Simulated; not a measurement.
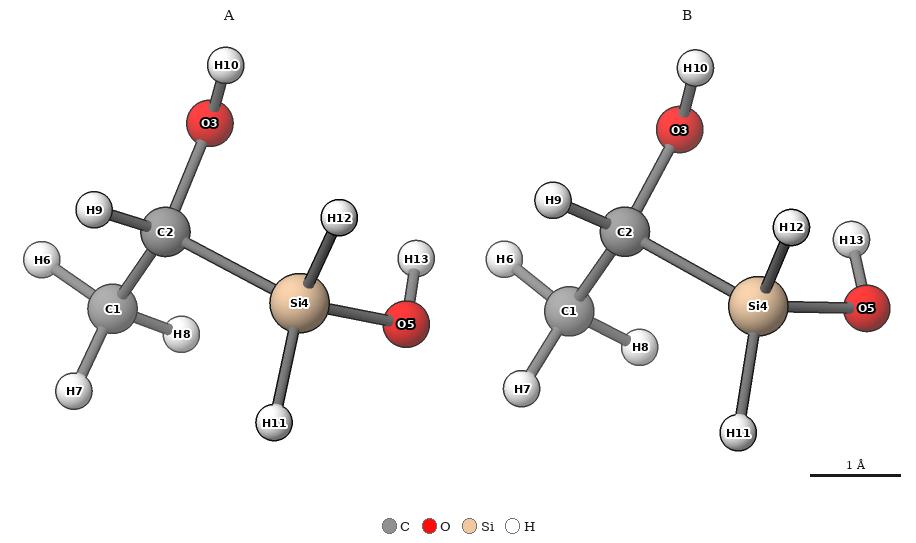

Two geometries of C2H8O2Si, drawn at one scale. One is the start of a relaxation, the other its converged end. Style: ball-and-stick. Shown at a tilt.

Theory: RKS PBE0-D4/def2-TZVP. Set-up: force threshold 0.005 eV/Å; at most 150 steps.

> Which one is relaxed?

Structure A is the relaxed one. The start comes from PBE-D4/def2-SVP. The atom that moves furthest after the best rigid fit is H13 (0.33 Å). Largest moves by element: H 0.33 Å, O 0.18 Å, Si 0.05 Å, C 0.04 Å. Among the contacts that change: Si4–O5 1.686 → 1.647 Å, C2–Si4 1.920 → 1.892 Å, Si4–H12 1.514 → 1.495 Å, Si4–H11 1.502 → 1.485 Å. Among the angles between lasting bonds that change: Si4–O5–H13 106.6° → 114.3°, C2–Si4–O5 103.4° → 108.6°, O3–C2–Si4 103.3° → 105.8°. Over 13 accepted moves (14 points after the start) the energy falls by 0.090 eV. The largest force component goes from 0.95 to 0.0041 eV/Å. The line search rejected the trial step at point 3 of the run, counted from 0.

Run time: the PBE0-D4/def2-TZVP relaxation behind this (13 atoms in its input) needed 52 s (wall time) on 4 threads of Arm Neoverse V1. Command: `dft run in.yaml --threads 4 --pin off --events-out ev --progress --plain --max-ram 10444MiB`. The host was shared, so the time is rough. The program was a development build.
